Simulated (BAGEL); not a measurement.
# C2H5AlO (SMILES [CH3][Al]1[CH2][O]1): RI-MP2/6-31G(d) (density fitting with qzvpp-jkfit, spherical functions)

What is the energy change on altering one bond length of C2H5AlO at RI-MP2/6-31G* (density fitting with qzvpp-jkfit, spherical functions)? 

Program for the calculation: BAGEL 1.2.2.

1 further run of the same task is left out (set aside as unsound or not needed).

**1. The system as given**

C2H5AlO: 9 atoms, total charge 0, spin state singlet. As SMILES, `[CH3][Al]1[CH2][O]1`. The shape is that of a PBE0-D4/def2-TZVP optimisation.

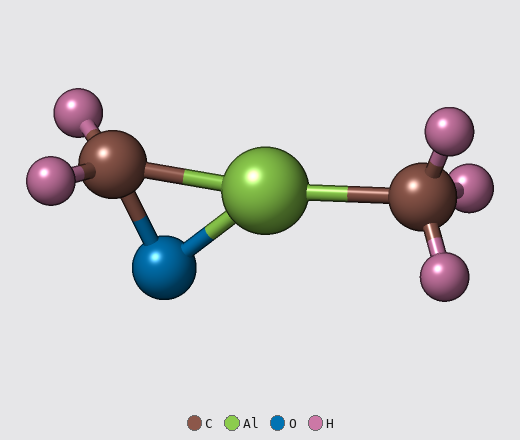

The structure, seen from a chosen angle (carbon brown, aluminium green, oxygen blue, hydrogen pink).

**2. A single-point energy at RI-MP2/6-31G(d) (density fitting with qzvpp-jkfit, spherical functions)**

Input file job.json:

```json
{ "bagel" : [

{
  "title" : "molecule",
  "basis" : "6-31gs.json",
  "df_basis" : "qzvpp-jkfit",
  "angstrom" : "true",
  "geometry" : [
    { "atom" : "C", "xyz" : [   -0.670900,    1.320200,   -1.081500 ] },
    { "atom" : "Al", "xyz" : [    0.051300,   -0.076700,    0.044200 ] },
    { "atom" : "C", "xyz" : [    0.678700,   -1.280200,    1.349300 ] },
    { "atom" : "O", "xyz" : [    0.789300,   -1.609500,   -0.097900 ] },
    { "atom" : "H", "xyz" : [    0.039700,    1.575000,   -1.872100 ] },
    { "atom" : "H", "xyz" : [   -0.900200,    2.226000,   -0.517500 ] },
    { "atom" : "H", "xyz" : [   -1.591200,    0.976800,   -1.562100 ] },
    { "atom" : "H", "xyz" : [    0.038500,   -1.980500,    1.887700 ] },
    { "atom" : "H", "xyz" : [    1.653200,   -1.197400,    1.832800 ] }
  ]
},
{
  "title" : "hf"
},
{
  "title" : "mp2",
  "ncore" : 8
}

]}
```

The basis set 6-31G* is read from a file made from the Basis Set Exchange's data (not shown).

The run is started by

```sh
$ BAGEL_NUM_THREADS=1 BAGEL job.json > job.out
```

The log of the run:

```text
* using 1 threads per process

  ===============================================================
  ===============================================================

  *** Geometry ***

  { "atom" : "C", "xyz" : [     -1.267817,      2.494816,     -2.043739 ] },
  { "atom" : "Al", "xyz" : [      0.096943,     -0.144942,      0.083526 ] },
  { "atom" : "C", "xyz" : [      1.282557,     -2.419227,      2.549807 ] },
  { "atom" : "O", "xyz" : [      1.491561,     -3.041514,     -0.185004 ] },
  { "atom" : "H", "xyz" : [      0.075022,      2.976319,     -3.537756 ] },
  { "atom" : "H", "xyz" : [     -1.701131,      4.206530,     -0.977933 ] },
  { "atom" : "H", "xyz" : [     -3.006932,      1.845884,     -2.951941 ] },
  { "atom" : "H", "xyz" : [      0.072754,     -3.742603,      3.567236 ] },
  { "atom" : "H", "xyz" : [      3.124095,     -2.262758,      3.463490 ] },

  Number of auxiliary basis functions:      445

  Since a DF basis is specified, we compute 2- and 3-index integrals:
    o Being stored without compression. Storage requirement is 0.017 GB

  Number of basis functions:       70
  Number of electrons      :       38

    * METHOD: MOLECULE                             0.19

  *** RHF ***

  === Nuclear Repulsion ===
   145.5006298024

      * DIIS with orbital gradients will be used.

  === RHF iteration (6-31gs.json) ===
      0       -395.11014882          0.02481409           0.04
      1       -395.23650199          0.02001792           0.04
      2       -395.37045096          0.00223845           0.04
      3       -395.37290848          0.00079241           0.04
      4       -395.37322564          0.00017143           0.04
      5       -395.37325359          0.00005896           0.04
      6       -395.37325806          0.00002633           0.04
      7       -395.37325882          0.00000786           0.04
      8       -395.37325889          0.00000262           0.04
      9       -395.37325890          0.00000085           0.05
     10       -395.37325890          0.00000035           0.05
     11       -395.37325890          0.00000012           0.04
     12       -395.37325890          0.00000004           0.05
     13       -395.37325890          0.00000002           0.05
     14       -395.37325890          0.00000001           0.05
    * SCF iteration converged.

    * Permanent dipole moment:
           (    0.639561,    -1.318287,    -0.009057) a.u.

    * METHOD: HF                                   0.79

  *** RHF ***

  === Nuclear Repulsion ===
   145.5006298024

      * DIIS with orbital gradients will be used.

  === RHF iteration (6-31gs.json) ===
      0       -395.37325890          0.00000000           0.05
    * SCF iteration converged.

    * Permanent dipole moment:
           (    0.639561,    -1.318286,    -0.009057) a.u.

  === DF-MP2 calculation ===

    * freezing 8 orbitals
    * 3-index integral transformation done
    * assembly done

      MP2 correlation energy:   -0.4940272147      0.03

      MP2 total energy:       -395.8672861168

    * METHOD: MP2                                  0.14

  ===============================================================
```

Run time: 1.3 s. Hardware: 1 thread of Arm Neoverse V1, shared host; peak memory 0.093 GiB.

**3. The distorted shape at the same level**

Input file mp2.json:

```json
{ "bagel" : [

{
  "title" : "molecule",
  "basis" : "6-31gs.json",
  "df_basis" : "qzvpp-jkfit",
  "angstrom" : "true",
  "geometry" : [
    { "atom" : "C", "xyz" : [      -0.556249,       0.867297,      -1.363502 ] },
    { "atom" : "Al", "xyz" : [       0.165951,      -0.529603,      -0.237802 ] },
    { "atom" : "C", "xyz" : [       0.793351,      -1.733103,       1.067298 ] },
    { "atom" : "O", "xyz" : [       0.903951,      -2.062403,      -0.379902 ] },
    { "atom" : "H", "xyz" : [       0.154351,       1.122097,      -2.154102 ] },
    { "atom" : "H", "xyz" : [      -0.900200,       2.226000,      -0.517500 ] },
    { "atom" : "H", "xyz" : [      -1.476549,       0.523897,      -1.844102 ] },
    { "atom" : "H", "xyz" : [       0.153151,      -2.433403,       1.605698 ] },
    { "atom" : "H", "xyz" : [       1.767851,      -1.650303,       1.550798 ] }
  ]
},

{ "title" : "hf", "charge" : 0 },

{ "title" : "mp2", "charge" : 0, "ncore" : 8 }

]}
```

The basis set 6-31G* is read from a file made from the Basis Set Exchange's data (not shown).

The run is started by

```sh
$ BAGEL_NUM_THREADS=1 BAGEL mp2.json > mp2.out
```

The log of the run:

```text
* using 1 threads per process

  ===============================================================
  ===============================================================

  *** Geometry ***

  { "atom" : "C", "xyz" : [     -1.051158,      1.638954,     -2.576645 ] },
  { "atom" : "Al", "xyz" : [      0.313602,     -1.000805,     -0.449381 ] },
  { "atom" : "C", "xyz" : [      1.499216,     -3.275090,      2.016901 ] },
  { "atom" : "O", "xyz" : [      1.708220,     -3.897377,     -0.717911 ] },
  { "atom" : "H", "xyz" : [      0.291681,      2.120456,     -4.070663 ] },
  { "atom" : "H", "xyz" : [     -1.701131,      4.206530,     -0.977933 ] },
  { "atom" : "H", "xyz" : [     -2.790273,      0.990022,     -3.484848 ] },
  { "atom" : "H", "xyz" : [      0.289413,     -4.598465,      3.034329 ] },
  { "atom" : "H", "xyz" : [      3.340754,     -3.118621,      2.930583 ] },

  Number of auxiliary basis functions:      445

  Since a DF basis is specified, we compute 2- and 3-index integrals:
    o Being stored without compression. Storage requirement is 0.017 GB

  Number of basis functions:       70
  Number of electrons      :       38

    * METHOD: MOLECULE                             0.19

  *** RHF ***

  === Nuclear Repulsion ===
   143.8730776792

      * DIIS with orbital gradients will be used.

  === RHF iteration (6-31gs.json) ===
      0       -395.01807295          0.02488055           0.04
      1       -395.14622950          0.02034874           0.04
      2       -395.28568599          0.00234518           0.04
      3       -395.28868015          0.00089401           0.04
      4       -395.28910120          0.00020764           0.04
      5       -395.28914471          0.00006366           0.04
      6       -395.28914987          0.00002135           0.04
      7       -395.28915043          0.00000814           0.04
      8       -395.28915050          0.00000303           0.04
      9       -395.28915051          0.00000114           0.04
     10       -395.28915051          0.00000039           0.04
     11       -395.28915051          0.00000015           0.04
     12       -395.28915051          0.00000005           0.04
     13       -395.28915051          0.00000002           0.04
     14       -395.28915051          0.00000001           0.04
    * SCF iteration converged.

    * Permanent dipole moment:
           (    0.582464,    -1.105380,     0.103962) a.u.

    * METHOD: HF                                   0.70

  *** RHF ***

  === Nuclear Repulsion ===
   143.8730776792

      * DIIS with orbital gradients will be used.

  === RHF iteration (6-31gs.json) ===
      0       -395.28915051          0.00000000           0.04
    * SCF iteration converged.

    * Permanent dipole moment:
           (    0.582464,    -1.105379,     0.103962) a.u.

  === DF-MP2 calculation ===

    * freezing 8 orbitals
    * 3-index integral transformation done
    * assembly done

      MP2 correlation energy:   -0.4997835281      0.02

      MP2 total energy:       -395.7889340417

    * METHOD: MP2                                  0.11

  ===============================================================
```

Run time: 1.2 s. Hardware: 1 thread of Arm Neoverse V1, shared host; peak memory 0.094 GiB.

**4. Outcome**

At RI-MP2/6-31G* (density fitting with qzvpp-jkfit, spherical functions), 8 core orbitals frozen:

```
                                                         quantity          value
                                        first shape: total energy  -395.86729 Eh
         first shape: correlation energy (8 core orbitals frozen)     -494.0 mEh
                                    distorted shape: total energy  -395.78893 Eh
     distorted shape: correlation energy (8 core orbitals frozen)     -499.8 mEh
energy change with the C1–H6 bond stretched from 1.091 to 1.637 Å       2.132 eV
```

In words: With the C1–H6 bond stretched from 1.091 to 1.637 Å the energy rises by 2.13 eV (206 kJ/mol). The first shape isn't relaxed at this level, so the change isn't measured from a minimum.
